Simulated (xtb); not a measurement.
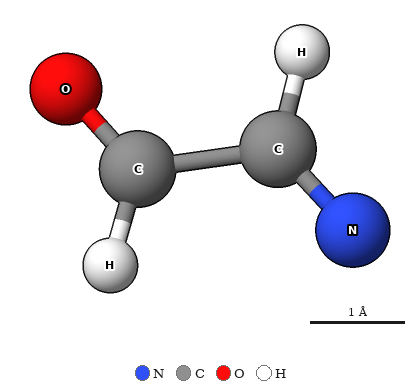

Figure 1. The structure as given in the input (ball-and-stick view, seen at a tilt). Bond lengths as drawn: C–C 1.52 Å, C–H 1.10 Å, C–N 1.22 Å and C–O 1.19 Å.

## Geometry relaxation of C2H2NO (part 1 of 2)

The run: geometry relaxation of C2H2NO, multiplicity 2. Method and program: GFN2-xTB (xtb 6.7.1).

The geometry comes from this level: GFN2-xTB.

**The program's output**
```
* xtb version 6.7.1
   ID    Z sym.   atoms
    1    7 N      1
    2    6 C      2, 3
    3    8 O      4
    4    1 H      5, 6

           -------------------------------------------------
          |                Calculation Setup                |
           -------------------------------------------------

          program call               : xtb in.coord --norestart --opt vtight --input input.inp --parallel 1
          coordinate file            : in.coord
          omp threads                :                     1

           -------------------------------------------------
          |                 G F N 2 - x T B                 |
           -------------------------------------------------

      * Hamiltonian:
        H0-scaling (s, p, d)           1.850000    2.230000    2.230000
        zeta-weighting                 0.500000
      * Dispersion:
        s8                             2.700000
        a1                             0.520000
        a2                             5.000000
        s9                             5.000000
      * Repulsion:
        kExp                           1.500000    1.000000
        rExp                           1.000000
      * Coulomb:
        alpha                          2.000000
        third order                    shell-resolved
        anisotropic                    true
        a3                             3.000000
        a5                             4.000000
        cn-shift                       1.200000
        cn-exp                         4.000000
        max-rad                        5.000000

          ...................................................
          :                      SETUP                      :
          :.................................................:
          :  # basis functions                  18          :
          :  # atomic orbitals                  18          :
          :  # shells                           10          :
          :  # electrons                        21          :
          :  max. iterations                   100          :
          :  Hamiltonian                  GFN2-xTB          :
          :  restarted?                      false          :
          :  GBSA solvation                  false          :
          :  PC potential                    false          :
          :  electronic temp.          300.0000000     K    :
          :  accuracy                    1.0000000          :
          :  -> integral cutoff          0.2500000E+02      :
          :  -> integral neglect         0.1000000E-07      :
          :  -> SCF convergence          0.1000000E-05 Eh   :
          :  -> wf. convergence          0.1000000E-03 e    :
          :  Broyden damping             0.4000000          :
          :  net charge                          0          :
          :  unpaired electrons                  1          :
          ...................................................

 iter      E             dE          RMSdq      gap      omega  full diag
   1    -12.2514843 -0.122515E+02  0.646E+00    1.22       0.0  T
   2    -12.2679211 -0.164368E-01  0.398E+00    1.54       1.0  T
   3    -12.2808688 -0.129477E-01  0.272E+00    0.97       1.0  T
   4    -12.2927076 -0.118387E-01  0.553E-01    1.34       1.0  T
   5    -12.2939581 -0.125052E-02  0.148E-01    1.24       1.0  T
   6    -12.2939833 -0.251643E-04  0.765E-02    1.25       1.0  T
   7    -12.2939915 -0.821533E-05  0.186E-02    1.26       2.2  T
   8    -12.2939917 -0.223968E-06  0.522E-03    1.25       7.8  T
   9    -12.2939918 -0.921923E-07  0.172E-03    1.25      23.8  T
  10    -12.2939918 -0.219840E-08  0.323E-04    1.25     126.5  T
  11    -12.2939918 -0.423199E-10  0.147E-04    1.25     278.6  T

   *** convergence criteria satisfied after 11 iterations ***

         #    Occupation            Energy/Eh            Energy/eV
      -------------------------------------------------------------
         1        2.0000           -0.7708980             -20.9772
       ...           ...                  ...                  ...
         5        2.0000           -0.5933439             -16.1457
         6        2.0000           -0.5768618             -15.6972
         7        2.0000           -0.5609042             -15.2630
         8        2.0000           -0.5037441             -13.7076
         9        2.0000           -0.4731797             -12.8759
        10        2.0000           -0.4441367             -12.0856
        11        1.0000           -0.3855237             -10.4906 (HOMO)
        12                         -0.3394192              -9.2361 (LUMO)
        13                         -0.2223263              -6.0498
        14                          0.0577571               1.5717
        15                          0.1676450               4.5619
        16                          0.1858659               5.0577
       ...                                ...                  ...
        18                          0.7047389              19.1769
      -------------------------------------------------------------
                  HL-Gap            0.0461045 Eh            1.2546 eV
             Fermi-level           -0.3886508 Eh          -10.5757 eV

 SCC (total)                   0 d,  0 h,  0 min,  0.002 sec
 SCC setup                      ...        0 min,  0.000 sec (  2.694%)
 Dispersion                     ...        0 min,  0.000 sec (  1.414%)
 classical contributions        ...        0 min,  0.000 sec (  0.300%)
 integral evaluation            ...        0 min,  0.000 sec ( 12.866%)
 iterations                     ...        0 min,  0.001 sec ( 55.311%)
 molecular gradient             ...        0 min,  0.000 sec ( 23.909%)
 printout                       ...        0 min,  0.000 sec (  2.968%)

         :::::::::::::::::::::::::::::::::::::::::::::::::::::
         ::                     SUMMARY                     ::
         :::::::::::::::::::::::::::::::::::::::::::::::::::::
         :: total energy             -12.144555054207 Eh    ::
         :: gradient norm              0.000261438453 Eh/a0 ::
         :: HOMO-LUMO gap              1.254566764623 eV    ::
         ::.................................................::
         :: SCC energy               -12.293991681405 Eh    ::
         :: -> isotropic ES            0.024018479930 Eh    ::
         :: -> anisotropic ES          0.000810362277 Eh    ::
         :: -> anisotropic XC          0.014534798347 Eh    ::
         :: -> dispersion             -0.002232004294 Eh    ::
         :: repulsion energy           0.149436627198 Eh    ::
         :: add. restraining           0.000000000000 Eh    ::
         :: total charge              -0.000000000000 e     ::
         :::::::::::::::::::::::::::::::::::::::::::::::::::::

      -----------------------------------------------------------
     |                   =====================                   |
     |                        A N C O P T                        |
     |                   =====================                   |
     |               Approximate Normal Coordinate               |
     |                Rational Function Optimizer                |
      -----------------------------------------------------------

          ...................................................
          :                      SETUP                      :
          :.................................................:
          :   optimization level         verytight          :
          :   max. optcycles                   200          :
          :   ANC micro-cycles                  20          :
          :   degrees of freedom                12          :
          :.................................................:
          :   RF solver                   davidson          :
          :   write xtbopt.log                true          :
          :   linear?                        false          :
          :   energy convergence         0.1000000E-06 Eh   :
          :   grad. convergence          0.2000000E-03 Eh/α :
          :   maximum RF displ.          1.0000000          :
          :   Hlow (freq-cutoff)         0.1000000E-01      :
          :   Hmax (freq-cutoff)         5.0000000          :
          :   S6 in model hess.         20.0000000          :
          ...................................................

generating ANC from exact Hessian ...
Using Lindh-Hessian (1995)
 Shifting diagonal of input Hessian by    0.0000000000000000
 Lowest  eigenvalues of input Hessian
    0.000000    0.000000    0.000000    0.000000    0.000000    0.000000
    0.014848    0.052461    0.060293    0.070064    0.118527    0.184983
    0.334930    0.459296    0.865883    1.383485    2.032022    2.316697
 Highest eigenvalues
    0.334930    0.459296    0.865883    1.383485    2.032022    2.316697

........................................................................
.............................. CYCLE    1 ..............................
........................................................................

 iter      E             dE          RMSdq      gap      omega  full diag
   1    -12.2939918 -0.122940E+02  0.301E-05    1.25       0.0  T
   2    -12.2939918 -0.929035E-12  0.179E-05    1.25    2286.4  T
   3    -12.2939918 -0.238032E-12  0.100E-05    1.25    4068.4  T
     SCC iter.                  ...        0 min,  0.000 sec
     gradient                   ...        0 min,  0.000 sec
 * total energy  :   -12.1445551 Eh     change       -0.9615420E-10 Eh
   gradient norm :     0.0002604 Eh/α   predicted     0.0000000E+00 (-100.00%)
   displ. norm   :     0.0032138 α      lambda       -0.2419320E-06
   maximum displ.:     0.0022437 α      in ANC's #1, #4, #3, ...

........................................................................
.............................. CYCLE    2 ..............................
........................................................................

 iter      E             dE          RMSdq      gap      omega  full diag
   1    -12.2940866 -0.122941E+02  0.858E-03    1.26       0.0  T
   2    -12.2940866 -0.606305E-08  0.504E-03    1.25       8.1  T
   3    -12.2940866  0.249757E-07  0.240E-03    1.26      17.0  T
   4    -12.2940866 -0.293942E-07  0.423E-04    1.26      96.4  T
   5    -12.2940866 -0.190020E-09  0.162E-04    1.26     252.7  T
     SCC iter.                  ...        0 min,  0.000 sec
     gradient                   ...        0 min,  0.000 sec
 * total energy  :   -12.1445549 Eh     change        0.1491998E-06 Eh
   gradient norm :     0.0003504 Eh/α   predicted    -0.1196606E-06 (-180.20%)
   displ. norm   :     0.0019852 α      lambda       -0.3871993E-06
   maximum displ.:     0.0016136 α      in ANC's #4, #2, #1, ...

........................................................................
.............................. CYCLE    3 ..............................
........................................................................

 iter      E             dE          RMSdq      gap      omega  full diag
   1    -12.2941106 -0.122941E+02  0.565E-03    1.26       0.0  T
   2    -12.2941106 -0.127861E-08  0.341E-03    1.26      12.0  T
   3    -12.2941106  0.114795E-08  0.583E-04    1.26      70.0  T
   4    -12.2941106 -0.153988E-08  0.243E-04    1.26     167.8  T
     SCC iter.                  ...        0 min,  0.000 sec
     gradient                   ...        0 min,  0.000 sec
 * total energy  :   -12.1445552 Eh     change       -0.2582814E-06 Eh
   gradient norm :     0.0002226 Eh/α   predicted    -0.1926633E-06 ( -25.41%)
   displ. norm   :     0.0007761 α      lambda       -0.4916581E-07
   maximum displ.:     0.0005399 α      in ANC's #2, #3, #8, ...

........................................................................
.............................. CYCLE    4 ..............................
........................................................................

 iter      E             dE          RMSdq      gap      omega  full diag
   1    -12.2940205 -0.122940E+02  0.296E-03    1.25       0.0  T
   2    -12.2940205 -0.276310E-08  0.175E-03    1.26      23.3  T
   3    -12.2940205  0.100485E-08  0.123E-03    1.25      33.2  T
   4    -12.2940205 -0.543009E-08  0.173E-04    1.25     236.1  T
   5    -12.2940205 -0.466436E-10  0.718E-05    1.25     568.6  T
     SCC iter.                  ...        0 min,  0.000 sec
     gradient                   ...        0 min,  0.000 sec
 * total energy  :   -12.1445552 Eh     change       -0.2371702E-07 Eh
   gradient norm :     0.0001046 Eh/α   predicted    -0.2462474E-07 (   3.83%)
   displ. norm   :     0.0014410 α      lambda       -0.2008000E-07
   maximum displ.:     0.0014160 α      in ANC's #1, #2, #4, ...

   *** GEOMETRY OPTIMIZATION CONVERGED AFTER 4 ITERATIONS ***

------------------------------------------------------------------------
 total energy gain   :        -0.0000001 Eh       -0.0001 kcal/mol
 total RMSD          :         0.0011652 a0        0.0006 Å
 total power (kW/mol):        -0.0000872 (step)   -0.0674 (real)
------------------------------------------------------------------------
```

The xtb run behind this (6 atoms in its input) took 0.03 s of wall time on one thread of Arm Neoverse V1. The command was `xtb in.coord --norestart --opt vtight --input input.inp --parallel 1 > out.txt`. The host was shared with other jobs.
